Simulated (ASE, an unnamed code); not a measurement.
# Localised basis functions on antifluorite-type Na2S, size series (2256 atoms)

Wanted: errors and times of a linear-scaling basis for antifluorite-type Na2S, size series (2256 atoms). A setting counts as converged where the r.m.s. difference of forces stays under 1 % of the r.m.s. force.

Method: Kohn-Sham DFT, LDA, PAW (set soft_2), localised support functions (medium), in the unnamed code.

## Step 1: The starting structure

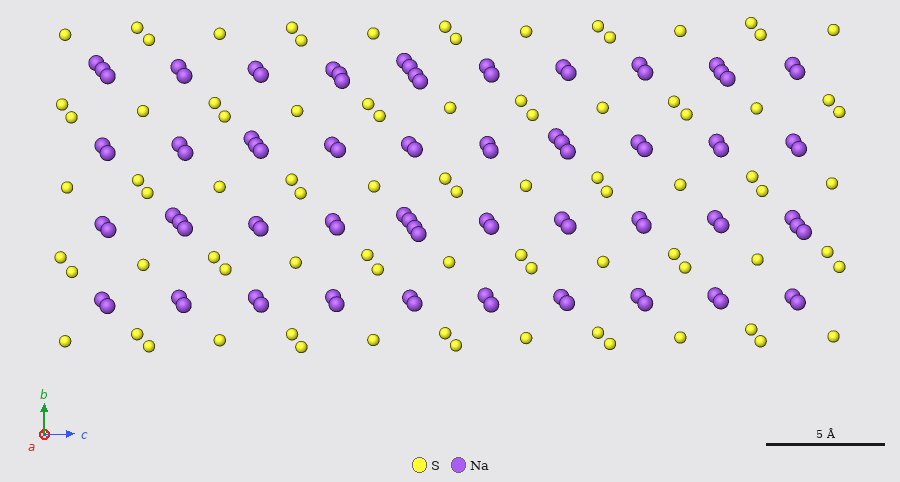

Start, viewed in part; sulfur yellow, sodium purple. Drawn is a stretch of 33 Å of the 307 Å that the cell measures along c and a slice 10 Å thick, seen along the normal of the bc plane.

The cell holds 2256 atoms: 752 S and 1504 Na. Cell: a = 13.080 Å, b = 13.080 Å, c = 307.380 Å, α = 90.0°, β = 90.0°, γ = 90.0°. It derives from Na2S (fluorite-type), repeated 2×2×47. Antifluorite-type Na2S (a = 6.54 Å), 2 x 2 x 47 conventional cells; every coordinate displaced by a Gaussian of 0.03 Å.

What the set-up can't give: Only the Γ point is sampled, in a cell whose shortest periodic width is 13 Å.

## Step 2: Support functions medium

This cell is solved in support functions at the level medium, which serves as the reference here; no plane-wave run stands beside it.

Contents of input.yaml:

```yaml
crystal:
  lattice:
    - [13.08, 0.0, 0.0]
    - [0.0, 13.08, 0.0]
    - [0.0, 0.0, 307.38]
  atoms:
    - { symbol: S, position: [0.00351, 0.00317, 0.99991] }
    - { symbol: Na, position: [0.12425, 0.12701, 0.00528] }
    - { symbol: Na, position: [0.37367, 0.3742, 0.0159] }
    - { symbol: S, position: [0.00116, 0.25339, 0.01064] }
    - { symbol: Na, position: [0.12636, 0.37021, 0.01603] }
    - { symbol: Na, position: [0.3769, 0.12525, 0.00533] }
    - { symbol: S, position: [0.25504, 0.99919, 0.01069] }
    - { symbol: Na, position: [0.3777, 0.12219, 0.0159] }
    - { symbol: Na, position: [0.12238, 0.37448, 0.00528] }
    - { symbol: S, position: [0.25219, 0.254, 2.0e-05] }
    - { symbol: Na, position: [0.37557, 0.37577, 0.00541] }
    - { symbol: Na, position: [0.12228, 0.12811, 0.01603] }
    - { symbol: S, position: [0.99884, 0.00173, 0.02114] }
    - { symbol: Na, position: [0.12418, 0.12691, 0.02655] }
    - { symbol: Na, position: [0.37613, 0.3764, 0.03713] }
    - { symbol: S, position: [0.99932, 0.25362, 0.03179] }
    - { symbol: Na, position: [0.12475, 0.37659, 0.03718] }
    - { symbol: Na, position: [0.37628, 0.12955, 0.02662] }
    - { symbol: S, position: [0.25024, 0.99854, 0.0319] }
    - { symbol: Na, position: [0.37606, 0.12019, 0.03721] }
    - { symbol: Na, position: [0.12438, 0.37326, 0.02636] }
    - { symbol: S, position: [0.25272, 0.25262, 0.02124] }
    - { symbol: Na, position: [0.37557, 0.37558, 0.02667] }
    - { symbol: Na, position: [0.12508, 0.12589, 0.03724] }
    - { symbol: S, position: [0.99813, 0.99801, 0.04256] }
    - { symbol: Na, position: [0.12137, 0.12591, 0.04794] }
    - { symbol: Na, position: [0.3756, 0.37467, 0.05845] }
    - { symbol: S, position: [0.99645, 0.25293, 0.05327] }
    - { symbol: Na, position: [0.1221, 0.3698, 0.05859] }
    - { symbol: Na, position: [0.37591, 0.12786, 0.04783] }
    - { symbol: S, position: [0.25034, 0.99893, 0.05309] }
    - { symbol: Na, position: [0.3725, 0.12375, 0.05859] }
    [... 2218 atom lines left out ...]
    - { symbol: S, position: [0.74692, 0.49941, 0.98945] }
    - { symbol: Na, position: [0.87536, 0.6203, 0.99458] }
    - { symbol: Na, position: [0.62281, 0.87479, 0.98409] }
    - { symbol: S, position: [0.75083, 0.75456, 0.97874] }
    - { symbol: Na, position: [0.87043, 0.8745, 0.98404] }
    - { symbol: Na, position: [0.62558, 0.6251, 0.99462] }
kpoints:
  mp_grid: { grid: [1, 1, 1] }
hamiltonian:
  xc: lda
scf:
  occupations: { method: fermi_dirac, width: 0.025 }
  eigensolver: { kind: { support_functions: { accuracy: medium } } }
  max_iter: 150
output:
  forces: true
  eigenvalues: true
```

Started as:

```console
$ dft run input.yaml --threads 32 --pin off --max-ram 143360MiB --backend cuda --events-out ev --progress --plain --runs-dir out
```

Numbers of over 12 decimals in the logs are rounded to 6 here.

The log of the run:

```text
Warning: scf.eigensolver.kind.support_functions: disabling space-group detection — the functions' gradient is summed over unrotated k-points, so no spatial operation reduces the k-mesh or symmetrises the density; time reversal is kept, so that k and −k are solved as one point where they differ and the mesh holds both, and exact exchange and, on two spinor components, a DFT+U term hold to it where the run has them: [...]
settings of this run that can trade accuracy for cost: scf.eigensolver.kind.support_functions [...]
Engine: dft, aarch64-unknown-linux-gnu
Pseudopotentials: kind: paw
Pseudopotential: S, paw, valence charge 6, recommended cutoff 420 eV (normal), S.paw
Pseudopotential: Na, paw, valence charge 9, recommended cutoff 420 eV (normal), Na.paw
Functional definition: SPW92
  exchange = slater_x
  correlation = pw_c
device memory: the entry about to start is reckoned to put 61.7 GiB on a device that reports 182.5 GiB free
GPU FFT provider: cuFFT
GPU libraries: cuBLAS 13.8.1, cuFFT 12.4.0, cuSOLVER 12.3.2
GPU matrix products: emulated (plane waves: as basis.precision tells), large ones in fixed point in workspaces of 1.00 GiB
Crystal: 2256 atoms, lattice volume = 52588.538 Å³
Basis set: ecut = 420 eV, 1026963 PW (Γ)
Bands: 9897, of which v1, the nominal top of the filled ones, is band 9024 counted from 1 (9023 counted from 0)
Symmetry: 1 space group operations
k-points: 1
Non-local potential: S, projectors of the file, l = 0: 2, l = 1: 2, l = 2: 2
Non-local potential: Na, projectors of the file, l = 0: 3, l = 1: 2, l = 2: 1
PAW form: soft (Blöchl's): semilocal exchange-correlation on the pseudo side does not see the compensation charge
PAW frozen core: S, regenerated for the run's functional, and the local potential with it (the file was generated under x = pbe(κ = 0.804, μ = 0.219515), c = pbe(β = 0.066725))
PAW frozen core: Na, regenerated for the run's functional, and the local potential with it (the file was generated under x = pbe(κ = 0.804, μ = 0.219515), c = pbe(β = 0.066725))
PAW one-centre angular grid: S, 110 points (default); XC on 64 Gauss nodes
PAW one-centre angular grid: Na, 110 points (default); XC on 64 Gauss nodes
Initial density: superposition of atomic densities (chi_scale 0.1, normalization cell, long waves kept (reshape's long-wave potential 0.09 eV rms))
Initial wavefunctions: pseudopotential atomic-orbital guess
GPU buffer pool allocated for 17496000 grid points (all kernels)
Eigensolver: Support functions (medium, 60×60×1296 points, laid for a spacing of at most 0.237286 Å, radius 4.267795 Å, 2 species' potentials softened for the grid, 2 wholly corrected for its errors in the mean over positions, 2 with the egg-box correction, energy correction by stochastic trace)
Functional: x = slater, c = lda
SCF iter   1: F=—  HF=-2862116.504302 eV  |F-HF|=—  |Δ(HF+E_count)|=         —  Δρ=3.41e-2  dr2=4.75e2  ethr=1.00e-1
preconditioner: auto → Resta (q_TF=auto, 2.283 Å⁻¹)  ε∞=11.0  [insulator: Δε(μ)=2.127 eV  Ē_g=7.953 eV  σ=0.025 eV  W_gap=1.00  n_scr=10618 (ndim 8)  ℏωp=12.6 eV  f_vac=0.000  D(μ)=0.00/eV (n_scr^D=0)  ε∞_Penn≈3.5]
SCF iter   2: F=—  HF=-2862150.791779 eV  |F-HF|=—  |Δ(HF+E_count)|=    3.43e1  Δρ=1.31e-2  dr2=8.31e1  ethr=2.63e-3
SCF iter   3: F=—  HF=-2862137.739134 eV  |F-HF|=—  |Δ(HF+E_count)|=    1.31e1  Δρ=6.31e-3  dr2=3.78e1  ethr=4.60e-4  κ⁻¹=1.0e0(r=1)
SCF iter   4: F=—  HF=-2862133.314110 eV  |F-HF|=—  |Δ(HF+E_count)|=    4.43e0  Δρ=4.29e-3  dr2=1.19e1  ethr=2.09e-4  κ⁻¹=2.4e-1(r=2)
SCF iter   5: F=—  HF=-2862132.622072 eV  |F-HF|=—  |Δ(HF+E_count)|=   6.92e-1  Δρ=1.28e-3  dr2=1.25e0  ethr=6.62e-5  κ⁻¹=1.9e-2(r=3)
SCF iter   6: F=—  HF=-2862133.341025 eV  |F-HF|=—  |Δ(HF+E_count)|=   7.19e-1  Δρ=8.91e-4  dr2=2.91e-1  ethr=6.94e-6  κ⁻¹=8.3e-4(r=4)
SCF iter   7: F=—  HF=-2862133.561237 eV  |F-HF|=—  |Δ(HF+E_count)|=   2.20e-1  Δρ=4.02e-4  dr2=3.40e-2  ethr=1.61e-6  κ⁻¹=1.1e-5(r=5)
SCF iter   8: F=—  HF=-2862133.581827 eV  |F-HF|=—  |Δ(HF+E_count)|=   2.06e-2  Δρ=1.24e-4  dr2=3.16e-3  ethr=1.89e-7  κ⁻¹=3.3e-6(r=6)
SCF iter   9: F=—  HF=-2862133.601346 eV  |F-HF|=—  |Δ(HF+E_count)|=   1.95e-2  Δρ=1.73e-5  dr2=2.60e-4  ethr=1.75e-8  κ⁻¹=1.3e-6(r=7)
SCF iter  10: F=—  HF=-2862133.615566 eV  |F-HF|=—  |Δ(HF+E_count)|=   1.42e-2  Δρ=9.46e-6  dr2=6.74e-5  ethr=1.44e-9  κ⁻¹=1.0e-6(r=7)
SCF iter  11: F=—  HF=-2862133.626598 eV  |F-HF|=—  |Δ(HF+E_count)|=   1.10e-2  Δρ=5.02e-6  dr2=7.70e-6  ethr=3.74e-10  κ⁻¹=1.4e-6(r=7)
SCF iter  12: F=-2862133.626596 eV  HF=-2862133.626598 eV  |F-HF|=2.08e-6  |Δ(HF+E_count)|=   5.73e-7  Δρ=3.26e-6  dr2=2.60e-6  ethr=4.27e-11
SCF 1 converged in 12 iterations: F = -2862133.748702 eV  dr2 = 2.60e-6
  greatest PAW one-centre occupation: 0.999 electrons in one spin orbital (limit 2), on the Na atom at site 1565 (counted from 0), in its partial waves of l = 0
SCF converged after 12 iterations
Stability not checked: this state was not tested for a lower state beside it, because the mixer in use, unlike msr1, does not test its closes by its own steps (another_mixer; see scf.mixing.algorithm and scf.lower_state_search)
Free energy (F): -2862133.748702 eV
Harris-Foulkes:  -2862133.748704 eV  (|F-HF|=2.08e-6)
Internal energy: -2862133.748702 eV  (E = F + TS)
E sigma→0 (E₀):  -2862133.748702 eV
Fermi energy:    2.969354 eV
--- Per-component energies (eV) ---
  E_band       = -335707.035190
  E_kinetic    = 262527.061007
  E_local      = -2122219.866616  (includes V_loc(G=0)·N_el)
  E_nonlocal   = 197496.118627
  E_softening  = -0.544714  (part of E_nonlocal)
  E_grid_corr  = -0.473175  (part of E_nonlocal)
  E_hartree    = 766232.662472
  E_xc         = -130258.708671
  E_vxc        = -141303.999509  (∫ρ·V_xc dr)
  E_paw        = -795645.657746  (= ΣΔE_a)
  E_vpaw       = -64670.299539  (= ΣTr[D̂ρ^β])
  E_aug_tail   = -0.014159  (compensation charges beyond the density's cutoff)
  E_ewald      = -1040592.324666
  E_core_change = 327.103153  (= ΣΔE_core)
  E_smearing   = -0.000000  (= −TS)
  E_closure    = 0.000002  (closes the sum)
  E_support_correction = -0.122105  (second-order, or where that is not computed along the SCF)
  E_support_correction_error = 1.2e-2  (of E_support_correction; not in F)
  Σ components = -2862133.748702   (vs F -2862133.748702, Δ=0.00e0)
--- Forces (eV/Å), atoms counted from 1 ---
[... 2256 lines of forces left out ...]
  max |Σ_I F_I| component: 5.09e-3 eV/Å
--- Band table (eV) ---
[... left out ...]
```

It took 53 s on 1 × NVIDIA GB200 with 32 threads of Arm Neoverse V2, shared host; peak memory 9 GiB.

That memory is the host's; the program planned up to 61.7 GiB on the GPU. Forces of this run were stored rounded, and per-atom blocks of the log weren't kept.

The program notes that the band table was not solved further than the SCF left it and it switched symmetry off.

Numbers from this run:

| Quantity | Value |
| --- | --- |
| free energy | -2862133.7487 eV |
| free energy per atom | -1268.6763 eV/atom |
| SCF cycles | 12 |
| r.m.s. force component | 0.09609 eV/Å |
| longest force | 0.5271 eV/Å |
| Fermi energy | 2.969 eV |
| gap (highest filled to lowest empty level) | 1.932 eV |

Length of the force by element:

| element | coordination | atoms | mean length of the force (eV/Å) | spread | least | most |
| --- | --- | --- | --- | --- | --- | --- |
| Na | all | 1504 | 0.124 | 0.0538 | 0.0106 | 0.393 |
| S | all | 752 | 0.196 | 0.0884 | 0.0161 | 0.527 |

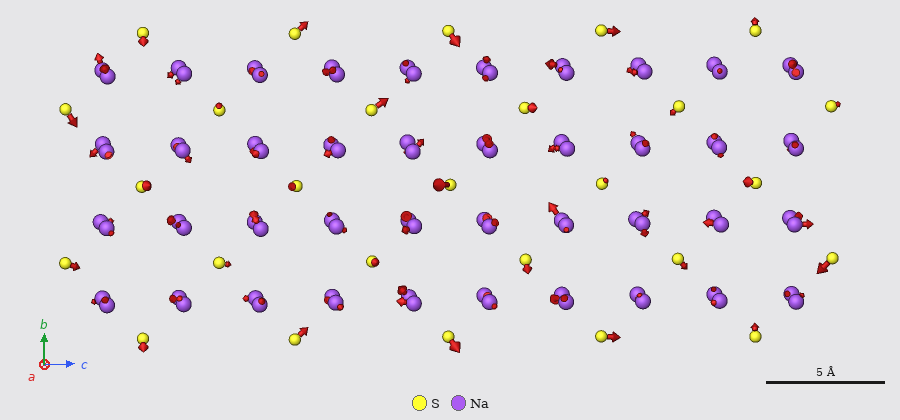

Forces as arrows; the longest in the cell is 0.527 eV/Å. Drawn is a stretch of 33 Å of the 307 Å that the cell measures along c and a slice 4 Å thick, seen along the normal of the bc plane.

The levels nearest the highest filled one (over half full), pooled over k-points and spins:

| level less the highest filled one (eV) | occupation |
| --- | --- |
| -0.0649 | 2 |
| -0.0477 | 2 |
| -0.0381 | 2 |
| -0.0351 | 2 |
| -0.0046 | 2 |
| 0 | 2 |
| 1.93 | 0 |
| 1.95 | 0 |
| 1.99 | 0 |
| 2.02 | 0 |
| 2.02 | 0 |
| 2.06 | 0 |

## Step 3: Local order

These statistics describe the geometry on which the runs were made.

Density 1.85 g/cm³, 23.31 Å³ an atom.

g(r), total and by pair (bins of 0.2 Å):

| r (Å) | total | Na-Na | Na-S | S-S |
| --- | --- | --- | --- | --- |
| 2.70 | 1.43 | 0.00 | 3.22 | 0.00 |
| 2.90 | 4.74 | 0.00 | 10.68 | 0.00 |
| 3.10 | 0.17 | 0.39 | 0.00 | 0.00 |
| 3.30 | 3.29 | 7.42 | 0.00 | 0.00 |
| 3.50 | 0.00 | 0.01 | 0.00 | 0.00 |
| 3.70 | 0.00 | 0.00 | 0.00 | 0.00 |
| 3.90 | 0.00 | 0.00 | 0.00 | 0.00 |
| 4.10 | 0.00 | 0.00 | 0.00 | 0.00 |
| 4.30 | 0.00 | 0.00 | 0.00 | 0.00 |
| 4.50 | 1.48 | 2.25 | 0.00 | 4.31 |
| 4.70 | 3.73 | 5.58 | 0.00 | 11.32 |
| 4.90 | 0.00 | 0.00 | 0.00 | 0.00 |
| 5.10 | 0.00 | 0.00 | 0.00 | 0.00 |
| 5.30 | 1.54 | 0.00 | 3.47 | 0.00 |
| 5.50 | 3.62 | 0.25 | 7.87 | 0.00 |
| 5.70 | 1.43 | 3.21 | 0.00 | 0.00 |
| 5.90 | 0.00 | 0.00 | 0.00 | 0.00 |
| 6.10 | 0.00 | 0.00 | 0.00 | 0.00 |
| 6.30 | 0.00 | 0.00 | 0.00 | 0.01 |
| 6.50 | 1.19 | 1.80 | 0.00 | 3.58 |
| 6.70 | 0.10 | 0.15 | 0.00 | 0.31 |
| 6.90 | 0.00 | 0.00 | 0.01 | 0.00 |
| 7.10 | 2.81 | 0.03 | 6.27 | 0.00 |
| 7.30 | 2.83 | 6.09 | 0.29 | 0.00 |
| 7.50 | 0.05 | 0.12 | 0.00 | 0.00 |
| 7.70 | 0.00 | 0.00 | 0.00 | 0.00 |
| 7.90 | 1.43 | 2.15 | 0.00 | 4.29 |

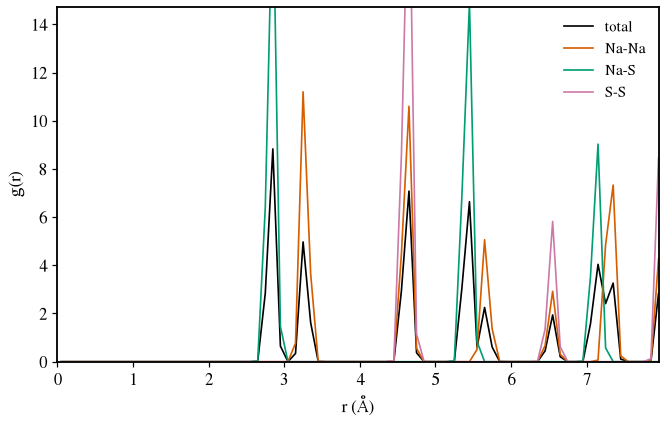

Pair distribution functions, with peaks cut at 14.

Bonds by pair of elements; cutoffs follow the first minimum of g(r), held within bounds set by covalent radii, and pairs that aren't listed don't count as bonded:

| pair A-B | cutoff (Å) | bonds | mean length (Å) | spread (Å) | shortest (Å) | B about A | A about B |
| --- | --- | --- | --- | --- | --- | --- | --- |
| Na-S | 3.33 | 6016 | 2.83 | 0.043 | 2.68 | 4 | 8 |

How many atoms have how many bonded neighbours:

| element | mean | 4 | 8 |
| --- | --- | --- | --- |
| Na | 4 | 1504 | 0 |
| S | 8 | 0 | 752 |

Bond angles (no mean is given where the spread exceeds 20°):

| angle | count | mean (°) | spread (°) |
| --- | --- | --- | --- |
| Na-S-Na | 21056 | - | - |
| S-Na-S | 9024 | 110 | 1.3 |

For some of the pairs, g(r) has its first main peak near 3.27 Å (Na-Na), 2.83 Å (Na-S) and 4.62 Å (S-S). Counting bonds as in the table, all Na atoms have 4 and all S atoms have 8 bonded neighbours.

A closer look about S565, which bears the longest force: 9 atoms, nearest first, numbered in the order of the input, with positions taken from that point.

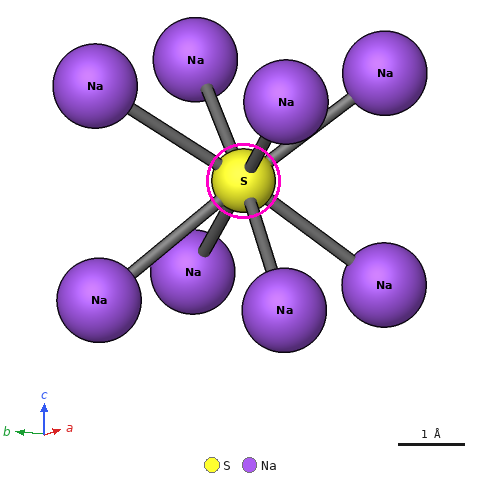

The atoms of the table, within 2.9 Å (arrows a, b, c point along x, y, z); some may hide others; the central atom is ringed.

| atom | x | y | z | distance (Å) | bonds | Fx | Fy | Fz (eV/Å) |
| --- | --- | --- | --- | --- | --- | --- | --- | --- |
| S565 | 0.00 | 0.00 | 0.00 | 0.00 | 8 | -0.451 | 0.040 | -0.270 |
| Na566 | 1.52 | 1.62 | 1.56 | 2.71 | 4 | 0.173 | 0.060 | 0.056 |
| Na9 | 1.51 | -1.63 | 1.56 | 2.72 | 4 | 0.192 | 0.003 | 0.058 |
| Na557 | 1.48 | -1.64 | -1.68 | 2.78 | 4 | 0.236 | 0.051 | -0.021 |
| Na1139 | -1.74 | -1.64 | 1.54 | 2.84 | 4 | 0.106 | 0.040 | 0.082 |
| Na1698 | -1.77 | 1.62 | 1.57 | 2.87 | 4 | 0.141 | 0.074 | -0.002 |
| Na1128 | 1.57 | 1.69 | -1.72 | 2.88 | 4 | 0.037 | -0.109 | 0.001 |
| Na1683 | -1.74 | -1.61 | -1.66 | 2.89 | 4 | 0.098 | -0.060 | -0.110 |
| Na2252 | -1.72 | 1.58 | -1.72 | 2.90 | 4 | 0.024 | 0.116 | 0.106 |

The column of bonds counts only the pairs Na-S within 3.33 Å; other neighbours, such as metal atoms beside each other in a compound, aren't counted, and periodic images can show an atom twice.

## Step 4: Truncated density matrix

Cutting the density matrix at a range is meant to remove the step that grows fastest with size; it needs a cell with a gap.

This step: Kohn-Sham DFT, LDA, PAW (set soft_2), localised support functions (medium), truncated density matrix (unnamed code).

input.yaml, the sections that differ from step 2:

```yaml
scf:
  occupations: { method: fermi_dirac, width: 0.025 }
  eigensolver:
    kind:
      support_functions: { accuracy: medium, density_matrix: { truncated: {} } }
  max_iter: 150
output:
  forces: true
# crystal, kpoints, hamiltonian: as in step 2
```

The log of the run:

```text
[...]
GPU FFT provider: cuFFT
GPU libraries: cuBLAS 13.8.1, cuFFT 12.4.0, cuSOLVER 12.3.2
[...]
Crystal: 2256 atoms, lattice volume = 52588.538 Å³
Basis set: ecut = 420 eV, 1026963 PW (Γ)
Bands: 9262, of which v1, the nominal top of the filled ones, is band 9024 counted from 1 (9023 counted from 0)
[... 1 set-up line as in the run before ...]
k-points: 1
[...]
GPU buffer pool allocated for 17496000 grid points (all kernels)
[...]
SCF iter   1: F=—  HF=-2862116.591588 eV  |F-HF|=—  |Δ(HF+E_count)|=         —  Δρ=3.41e-2  dr2=4.75e2  ethr=1.00e-1
[...]
SCF iter  12: F=—  HF=-2862133.600836 eV  |F-HF|=—  |Δ(HF+E_count)|=   8.79e-3  Δρ=4.53e-6  dr2=7.59e-6  ethr=1.49e-10
SCF iter  13: F=-2862133.599242 eV  HF=-2862133.599244 eV  |F-HF|=1.78e-6  |Δ(HF+E_count)|=   1.59e-3  Δρ=1.33e-6  dr2=2.29e-6  ethr=4.21e-11
WARN: states of the grid below an occupied one that the support functions miss were sought only among those that the levels near the highest filled one couple to: one that couples little to each, as a local one in a large cell, is not found (with such a state the run ended in a higher one, [...]
SCF 1 converged in 13 iterations: F = -2862133.726809 eV  dr2 = 2.29e-6
[...]
SCF converged after 13 iterations
[...]
Free energy (F): -2862133.726809 eV
[...]
Internal energy: -2862133.726809 eV  (E = F + TS)
E sigma→0 (E₀):  -2862133.726809 eV
Fermi energy:    2.969093 eV
[...]
Σ components = -2862133.726809   (vs F -2862133.726809, Δ=0.00e0)
--- Forces (eV/Å), atoms counted from 1 ---
[... 2256 lines of forces left out ...]
  max |Σ_I F_I| component: 5.38e-3 eV/Å
```

Run time: 30 s. Hardware: 1 × NVIDIA GB200 with 32 threads; peak memory 8.8 GiB.

That memory is the host's; the program planned up to 55.6 GiB on the GPU.

The program notes that the search for missed states was only partial.

Forces differ from the reference by 0.013 meV/Å r.m.s., 0.014 % of their size, well within a tolerance of 1 %. It took 0.56 times the reference's time, which goes against the count of work (plane waves, k-points, bands and cycles).

## Step 5: Cost against change

Each row is set against the support-function reference (Kohn-Sham DFT, LDA, PAW (set soft_2), localised support functions (medium); r.m.s. force component 0.0961 eV/Å). Energies are set beside the reference only for runs with its functional, potentials and electron count. Times are for 1 × NVIDIA GB200 with 32 threads of Arm Neoverse V2, shared host.

| run | Δ force, r.m.s. (meV/Å) | share of r.m.s. force (%) | Δ energy (meV/atom) | cycles | time | host memory (GiB) | planned on the GPU (GiB) |
| --- | --- | --- | --- | --- | --- | --- | --- |
| reference | - | - | - | 12 | 53 s | 9.0 | 62 |
| truncated density matrix | 0.013 | 0.0138 | 0.0097 | 13 | 30 s | 8.8 | 56 |

## Step 6: Outcome

```yaml
free_energy_per_atom: -1268.6763 eV/atom
density: 1.853 g/cm³
r_m_s_force_component: 0.09609 eV/Å
spacing_of_highest_filled_and_lowest_empty_level: 1.932 eV
wall_time_of_the_2_dft_runs: 82 s
```

In words: Of the numerical variants, truncated density matrix (0.014 %) stays within 1 % of the reference.

The highest filled and lowest empty levels differ by 1.93 eV at Γ alone; the mesh holds the band edges only if they fold onto it, so the gap at this level can be narrower or closed, while local or semilocal functionals tend to narrow gaps against experiment. Counting bonds as in the table, all Na atoms have 4 and all S atoms have 8 bonded neighbours.

[Logs are printed without paths, hosts, clocks, repeated set-up lines and the standing remarks that a program may print on its own settings, such as how far it seeks lower states.]

[Hosts, paths, dates, database ids (printed as entryN), source tags and the programs' standing remarks are cut or masked in the printed files.]
